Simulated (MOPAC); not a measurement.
**Run report: SiH2O2F2, frequency calculation (part 1 of 2)**

The run: frequency calculation of SiH2O2F2. Method and program: PM6-D3H4, closed shell, dispersion D3H4 (MOPAC 23.2.5).

The geometry was optimised with PM6-D3H4.

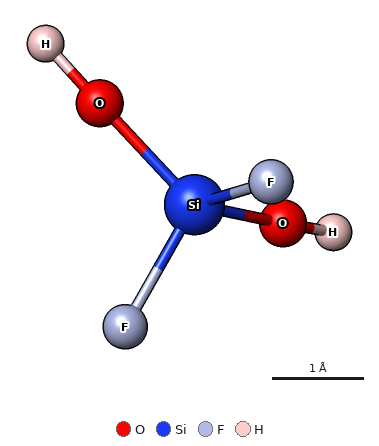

Fig. 1: The input geometry (ball-and-stick view, seen at a tilt).

## Input file (f2h2o2si.mop)
```
pm6-d3h4 thermo(200,600,200) singlet force aux(precision=6) threads=1
PM6-D3H4 frequencies
O[Si](O)(F)F
O     -1.148336 +1     0.485205 +1     0.710782 +1
Si    -0.010471 +1    -0.014702 +1    -0.182829 +1
O      1.306544 +1    -0.441017 +1     0.470664 +1
F     -0.548392 +1    -1.228009 +1    -1.003560 +1
F      0.312995 +1     1.110125 +1    -1.215015 +1
H     -1.794204 +1     0.771836 +1     1.253240 +1
H      2.061638 +1    -0.682795 +1     0.876775 +1
```

Hardware: 1 thread of Intel Xeon (Granite Rapids), 96 GiB of memory available, shared host.

Launch command:
```bash
mopac f2h2o2si.mop
```

## What the program printed
```
MOPAC v23.2.5
PM6-D3H4 CALCULATION RESULTS

 *  PM6-D3H4   - CORRECT DISPERSION AND HYDROGEN BOND TERMS USING THE D3H4 METHOD
 *  SINGLET    - SPIN STATE DEFINED AS A SINGLET
 *  FORCE      - FORCE CALCULATION SPECIFIED
 *  THREADS=1  - MULTI-THREADING NOT USED
 *  AUX        - OUTPUT AUXILIARY INFORMATION
 *  THERMO     - THERMODYNAMIC QUANTITIES TO BE CALCULATED
pm6-d3h4 thermo(200,600,200) singlet force aux(precision=6) threads=1
 PM6-D3H4 frequencies
 O[Si](O)(F)F
   ATOM   CHEMICAL          X               Y               Z
  NUMBER   SYMBOL      (ANGSTROMS)     (ANGSTROMS)     (ANGSTROMS)

     1       O         -1.14833600  *   0.48520500  *   0.71078200  *
     2      Si         -0.01047100  *  -0.01470200  *  -0.18282900  *
     3       O          1.30654400  *  -0.44101700  *   0.47066400  *
     4       F         -0.54839200  *  -1.22800900  *  -1.00356000  *
     5       F          0.31299500  *   1.11012500  *  -1.21501500  *
     6       H         -1.79420400  *   0.77183600  *   1.25324000  *
     7       H          2.06163800  *  -0.68279500  *   0.87677500  *

          CARTESIAN COORDINATES

    NO.       ATOM           X           Y           Z

     1         O         -1.1483      0.4852      0.7108
     2        Si         -0.0105     -0.0147     -0.1828
     3         O          1.3065     -0.4410      0.4707
     4         F         -0.5484     -1.2280     -1.0036
     5         F          0.3130      1.1101     -1.2150
     6         H         -1.7942      0.7718      1.2532
     7         H          2.0616     -0.6828      0.8768

           Empirical Formula: H2 O2 Si F2  =     7 atoms

      MOLECULAR POINT GROUP   :   C2v

 SINGLET STATE CALCULATION

      RHF CALCULATION, NO. OF DOUBLY OCCUPIED LEVELS = 16

          HEAT OF FORMATION =    -348.186235 KCALS/MOLE

          CARTESIAN COORDINATE DERIVATIVES

   NUMBER  ATOM         X            Y            Z

     1       O      0.023058     0.029582    -0.004732
     2      Si     -0.022288    -0.016121     0.010203
     3       O     -0.001859    -0.005005     0.001222
     4       F     -0.001005     0.011033    -0.022558
     5       F      0.009142    -0.013184     0.002624
     6       H     -0.010406    -0.015453     0.007427
     7       H      0.003358     0.009148     0.005814

 DIPOLE           X         Y         Z       TOTAL
 POINT-CHG.    -1.706     2.881     0.001     3.348
 HYBRID        -0.015     0.025    -0.000     0.029
 SUM           -1.721     2.905     0.001     3.377

          GRADIENT NORM =   0.06121

          MOLECULAR WEIGHT =  100.10

          ROTATIONAL CONSTANTS IN CM(-1)

          A =    0.14719561   B =    0.14132180   C =    0.13642398

           PRINCIPAL MOMENTS OF INERTIA IN UNITS OF 10**(-40)*GRAM-CM**2

          A =      190.1738   B =      198.0781   C =      205.1894

          ORIENTATION OF MOLECULE IN FORCE CALCULATION

    NO.       ATOM         X         Y         Z

     1          O      -1.5715    0.0687   -0.0001
     2         Si      -0.0407    0.0687   -0.0001
     3          O       0.6960    1.4106   -0.0001
     4          F       0.4348   -0.7345    1.2504
     5          F       0.4350   -0.7350   -1.2503
     6          H      -2.4618    0.0968    0.0002
     7          H       1.0992    2.2049    0.0001

    FIRST DERIVATIVES WILL BE USED IN THE CALCULATION OF SECOND DERIVATIVES

          ESTIMATED TIME TO COMPLETE CALCULATION =        0.16 SECONDS

    FOR POINT-GROUP C2v  THERE ARE   4 UNIQUE SYMMETRY FUNCTIONS.

 STEP:   1 TIME =     0.00 SECS, INTEGRAL =      0.00 TIME LEFT: 172799.99
 STEP:   2 TIME =     0.00 SECS, INTEGRAL =      0.01 TIME LEFT: 172799.99
 STEP:   3 TIME =     0.00 SECS, INTEGRAL =      0.01 TIME LEFT: 172799.99
 STEP:   4 TIME =     0.00 SECS, INTEGRAL =      0.01 TIME LEFT: 172799.98
 STEP:   5 TIME =     0.00 SECS, INTEGRAL =      0.02 TIME LEFT: 172799.98
 STEP:   6 TIME =     0.00 SECS, INTEGRAL =      0.02 TIME LEFT: 172799.98
 STEP:   7                       INTEGRAL =      0.02 TIME LEFT: 172799.98
 STEP:   8                       INTEGRAL =      0.02 TIME LEFT: 172799.98
 STEP:   9                       INTEGRAL =      0.02 TIME LEFT: 172799.98
 STEP:  10 TIME =     0.00 SECS, INTEGRAL =      0.02 TIME LEFT: 172799.97
 STEP:  11 TIME =     0.00 SECS, INTEGRAL =      0.03 TIME LEFT: 172799.97
 STEP:  12 TIME =     0.00 SECS, INTEGRAL =      0.03 TIME LEFT: 172799.97
 STEP:  13                       INTEGRAL =      0.03 TIME LEFT: 172799.97
 STEP:  14                       INTEGRAL =      0.03 TIME LEFT: 172799.97
 STEP:  15                       INTEGRAL =      0.03 TIME LEFT: 172799.97
 STEP:  16 TIME =     0.00 SECS, INTEGRAL =      0.03 TIME LEFT: 172799.96
 STEP:  17 TIME =     0.00 SECS, INTEGRAL =      0.04 TIME LEFT: 172799.96
 STEP:  18 TIME =     0.00 SECS, INTEGRAL =      0.04 TIME LEFT: 172799.96
 STEP:  19                       INTEGRAL =      0.04 TIME LEFT: 172799.96
 STEP:  20                       INTEGRAL =      0.04 TIME LEFT: 172799.96
 STEP:  21                       INTEGRAL =      0.04 TIME LEFT: 172799.96

(To convert to Hartree/Bohr^2, multiply by (10^(-21) x N x a0^2)/(4.184 x 627.51) =  0.0642)

           FORCE MATRIX IN MILLIDYNES/ANGSTROM

                  O  1      Si  2       O  3       F  4       F  5       H  6
 ------------------------------------------------------------------------------
     O    1   5.827534
    Si    2   3.277976  11.050670
     O    3   0.289951   3.278317   5.827534
     F    4   0.260386   3.470890   0.260798   3.575726
     F    5   0.260501   3.471241   0.260718   0.246592   3.575726
     H    6   2.465237   0.865210   0.063833   0.053456   0.053474   3.268212
     H    7   0.063789   0.865280   2.465092   0.053369   0.053487   0.028206

                  H  7
 ------------------
     H    7   3.268212

          HEAT OF FORMATION =    -348.186235 KCALS/MOLE

          ZERO POINT ENERGY      16.389 KCAL/MOL

           NORMAL COORDINATE ANALYSIS (Total motion = 1 Angstrom)

   Root No.       1         2         3         4         5         6         7         8

                 1 A1      1 A2      2 A1      1 B1      1 B2      2 B2      2 A2      2 B1

                 217.1     232.9     271.8     274.4     285.7     536.8     559.2     589.9

           1   -0.0217   -0.0003   -0.0589    0.0002    0.1191   -0.0034    0.0001    0.0001
           2    0.1416    0.0001   -0.1156   -0.0003   -0.0785   -0.0442   -0.0001   -0.0001
           3   -0.0004    0.1659    0.0000   -0.1085    0.0002    0.0001   -0.0375   -0.0448
           4   -0.0151   -0.0000   -0.0440   -0.0001    0.0859    0.0093   -0.0000   -0.0000
           5    0.0255   -0.0000    0.0744    0.0002    0.0508    0.0055   -0.0000    0.0000
           6   -0.0001    0.0000   -0.0003    0.0891    0.0000    0.0000    0.0000    0.0054
           7   -0.1137    0.0000    0.1297    0.0002   -0.0115   -0.0404   -0.0001    0.0001
           8    0.0871   -0.0003   -0.0040   -0.0003    0.1422    0.0183    0.0001   -0.0001
           9   -0.0003   -0.1659    0.0001   -0.1085   -0.0002   -0.0001    0.0375   -0.0448
          10    0.0719   -0.1395   -0.0018    0.0501   -0.1100    0.0006   -0.0058    0.0040
          11   -0.1214   -0.0826    0.0030   -0.0846   -0.0651    0.0004   -0.0034   -0.0067
          12   -0.1468   -0.0000   -0.0878    0.0386   -0.0000   -0.0000   -0.0000    0.0104
          13    0.0713    0.1398   -0.0019   -0.0502   -0.1097    0.0006    0.0058   -0.0040
          14   -0.1206    0.0827    0.0031    0.0848   -0.0649    0.0004    0.0034    0.0068
          15    0.1476    0.0000    0.0880    0.0380   -0.0000   -0.0000   -0.0000    0.0104
          16   -0.0188   -0.0003   -0.0616    0.0004    0.1115    0.0124   -0.0008   -0.0007
          17    0.1371   -0.0000   -0.2310   -0.0006   -0.1411    0.4493    0.0011    0.0011
          18   -0.0003    0.1718    0.0002   -0.2413    0.0002   -0.0011    0.4558    0.4394
          19   -0.1111   -0.0001    0.2321    0.0004   -0.0700    0.3998    0.0008   -0.0007
          20    0.0825   -0.0002   -0.0572   -0.0006    0.1656   -0.2054   -0.0011    0.0011
          21   -0.0003   -0.1718    0.0003   -0.2413   -0.0002    0.0012   -0.4558    0.4394

   Root No.       9        10        11        12        13        14        15

                 3 A1      4 A1      3 B1      5 A1      3 B2      4 B2      6 A1

                 601.5     637.8     769.4     818.7     890.8    2382.8    2395.2

           1   -0.0023    0.1638    0.0000    0.1675   -0.2025   -0.0236   -0.0240
           2   -0.0395    0.0081   -0.0000   -0.0177   -0.0034    0.0008    0.0002
           3    0.0001   -0.0000   -0.0276    0.0004   -0.0002   -0.0001   -0.0001
           4   -0.0013    0.0201   -0.0005   -0.1139    0.2047   -0.0053   -0.0023
           5    0.0022   -0.0339    0.0008    0.1925    0.1211   -0.0032    0.0038
           6   -0.0000    0.0001    0.3219   -0.0006    0.0001   -0.0000   -0.0000
           7    0.0357   -0.0860    0.0001   -0.0651   -0.1004   -0.0107    0.0114
           8   -0.0170   -0.1397   -0.0001   -0.1553   -0.1758   -0.0211    0.0212
           9    0.0001   -0.0000   -0.0276    0.0003    0.0001    0.0000   -0.0000
          10   -0.0029   -0.0513   -0.0761    0.0404   -0.0165    0.0001    0.0002
          11    0.0050    0.0867    0.1287   -0.0684   -0.0098    0.0000   -0.0004
          12   -0.0150   -0.1206   -0.2176    0.0755   -0.0000    0.0000    0.0005
          13   -0.0030   -0.0513    0.0769    0.0406   -0.0167    0.0001    0.0002
          14    0.0050    0.0867   -0.1298   -0.0685   -0.0099    0.0001   -0.0004
          15    0.0150    0.1205   -0.2167   -0.0751   -0.0000    0.0000   -0.0005
          16    0.0091    0.1395   -0.0001    0.1040   -0.1196    0.4730    0.4730
          17    0.4430   -0.0765    0.0002    0.0364   -0.1052   -0.0126   -0.0113
          18   -0.0011    0.0000    0.0473    0.0002    0.0003    0.0008    0.0008
          19   -0.3927   -0.0001   -0.0000   -0.0820   -0.1498    0.2167   -0.2178
          20    0.2053   -0.1591    0.0001   -0.0736   -0.0542    0.4206   -0.4200
          21   -0.0012    0.0001    0.0474    0.0002   -0.0003   -0.0006    0.0006

           MASS-WEIGHTED COORDINATE ANALYSIS (NORMAL COORDINATES)

   Root No.       1         2         3         4         5         6         7         8

                 1 A1      1 A2      2 A1      1 B1      1 B2      2 B2      2 A2      2 B1

                 217.1     232.9     271.8     274.4     285.7     536.8     559.2     589.9

           1   -0.0572   -0.0008   -0.2191    0.0007    0.3748   -0.0196    0.0004    0.0004
           2    0.3738    0.0004   -0.4299   -0.0010   -0.2472   -0.2572   -0.0006   -0.0006
           3   -0.0010    0.4763    0.0001   -0.4062    0.0006    0.0006   -0.2200   -0.2641
           4   -0.0529   -0.0000   -0.2167   -0.0007    0.3580    0.0716   -0.0000   -0.0001
           5    0.0893   -0.0000    0.3662    0.0010    0.2118    0.0424   -0.0000    0.0001
           6   -0.0003    0.0000   -0.0013    0.4419    0.0001    0.0000    0.0000    0.0425
           7   -0.3002    0.0001    0.4822    0.0006   -0.0362   -0.2349   -0.0004    0.0004
           8    0.2301   -0.0008   -0.0149   -0.0010    0.4475    0.1066    0.0006   -0.0006
           9   -0.0009   -0.4763    0.0003   -0.4063   -0.0006   -0.0007    0.2200   -0.2641
          10    0.2068   -0.4365   -0.0071    0.2044   -0.3773    0.0040   -0.0369    0.0256
          11   -0.3494   -0.2583    0.0123   -0.3454   -0.2232    0.0024   -0.0219   -0.0433
          12   -0.4226   -0.0001   -0.3555    0.1576   -0.0001   -0.0000   -0.0000    0.0670
          13    0.2053    0.4374   -0.0076   -0.2048   -0.3762    0.0040    0.0370   -0.0258
          14   -0.3470    0.2588    0.0126    0.3462   -0.2227    0.0024    0.0219    0.0436
          15    0.4247    0.0001    0.3565    0.1552   -0.0001   -0.0000   -0.0000    0.0667
          16   -0.0125   -0.0002   -0.0574    0.0004    0.0881    0.0181   -0.0011   -0.0011
          17    0.0909   -0.0000   -0.2155   -0.0006   -0.1115    0.6555    0.0016    0.0016
          18   -0.0002    0.1238    0.0002   -0.2268    0.0002   -0.0015    0.6706    0.6499
          19   -0.0737   -0.0001    0.2165    0.0003   -0.0553    0.5833    0.0011   -0.0011
          20    0.0547   -0.0002   -0.0534   -0.0005    0.1308   -0.2997   -0.0016    0.0016
          21   -0.0002   -0.1238    0.0003   -0.2268   -0.0002    0.0017   -0.6706    0.6499

   Root No.       9        10        11        12        13        14        15

                 3 A1      4 A1      3 B1      5 A1      3 B2      4 B2      6 A1

                 601.5     637.8     769.4     818.7     890.8    2382.8    2395.2
```

Timing: the MOPAC run behind this (7 atoms in its input) took 0.06 s on one thread of Intel Xeon 6975P-C (Granite Rapids). The machine was shared with other jobs, which can slow a run.
